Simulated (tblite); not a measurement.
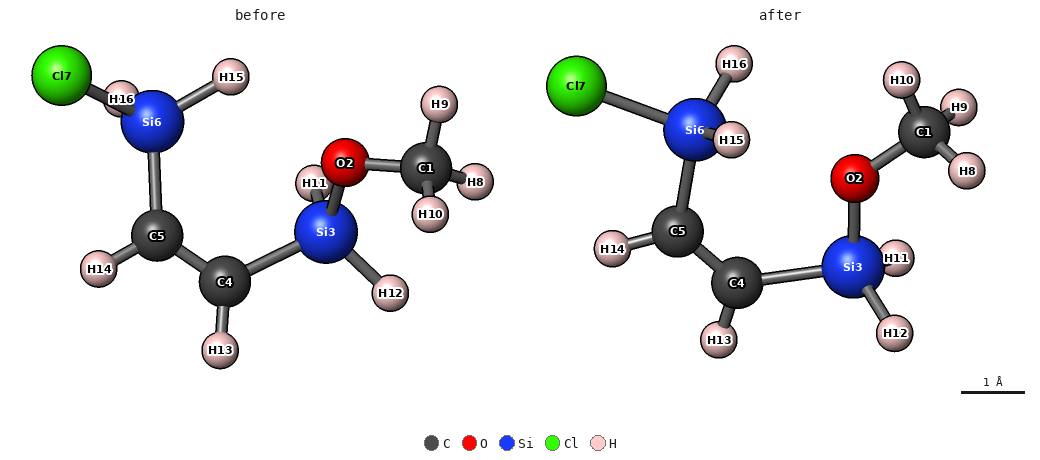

The structure of C₃H₉ClOSi₂ before (left) and after (right) a relaxation, at one scale.

Style: ball-and-stick. Shown at a tilt.

Computed with GFN2-xTB geometry optimisation, gas phase in tblite. 

> What changed between the two?

The atom that moves furthest after the best rigid fit is H10 (2.40 Å). By element the largest moves are H 2.40 Å, Si 0.96 Å, C 0.85 Å, O 0.50 Å, Cl 0.22 Å. Among the contacts that change: O2–Si6 3.263 → 2.687 Å, Si3–Si6 3.291 → 3.543 Å, C5–Si6 1.822 → 1.885 Å, Si6–Cl7 2.105 → 2.044 Å. Among the angles between lasting bonds that change: C1–O2–Si3 114.3° → 128.4°, O2–Si3–C4 107.4° → 100.3°, H15–Si6–H16 107.5° → 114.3°. Among other motions, groups turn about C1–O2 by about 90°, Si3–C4 by about 60°, O2–Si3 by about 55°. The energy falls by 63.8 kJ/mol in 228 geometry steps.

The GFN2-xTB geometry optimisation behind this (16 atoms in its input) took 3.2 s on one thread of Arm Neoverse N1, with a peak memory of 0.18 GiB. The host was shared with other jobs.
